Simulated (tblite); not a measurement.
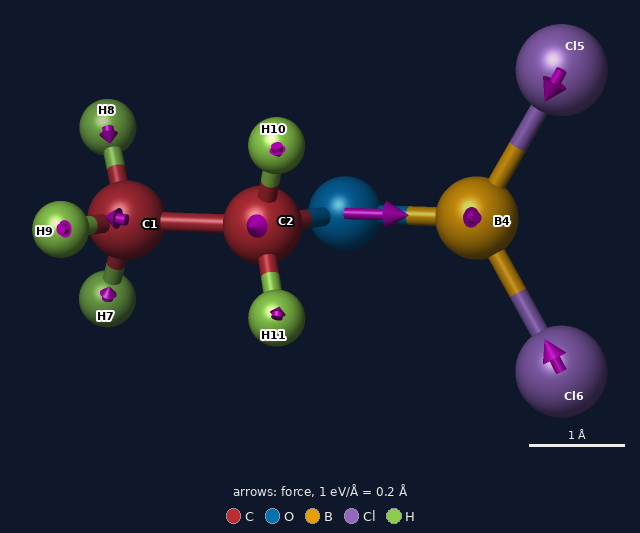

Starting geometry of C2H5BCl2O with the computed forces as purple arrows. The picture is a ball-and-stick view, seen at a tilt.

The calculation used GFN2-xTB geometry optimisation, gas phase (tblite). 

Is this structure relaxed? If not, where do the atoms go?

It isn't relaxed: the largest force vector, on the O atom, is 3.53 eV/Å. The final displacements follow the starting forces only in part (cosine between the two patterns 0.32). The atom that moves furthest after the best rigid fit is the O atom (1.22 Å). By element the largest moves are O 1.22 Å, Cl 1.13 Å, H 0.86 Å, C 0.48 Å, B 0.22 Å. Near-neighbour distances that change, for instance: B–O 1.459 → 1.320 Å, B–Cl 1.847 → 1.729 Å, B–Cl 1.846 → 1.753 Å, C–H 1.127 → 1.095 Å. Bond angles that change, for instance: C–O–B 110.1° → 126.9°, O–C–H 111.1° → 105.6°, C–C–H 107.8° → 110.9°. Groups turn about C–O by about 90°, B–O by about 90°. The energy falls by 113.1 kJ/mol in 89 geometry steps.

Cost: the GFN2-xTB geometry optimisation behind this (11 atoms in its input) took 0.42 s on one thread of Arm Neoverse V2, with a peak memory of 0.18 GiB. The host was shared with other jobs.
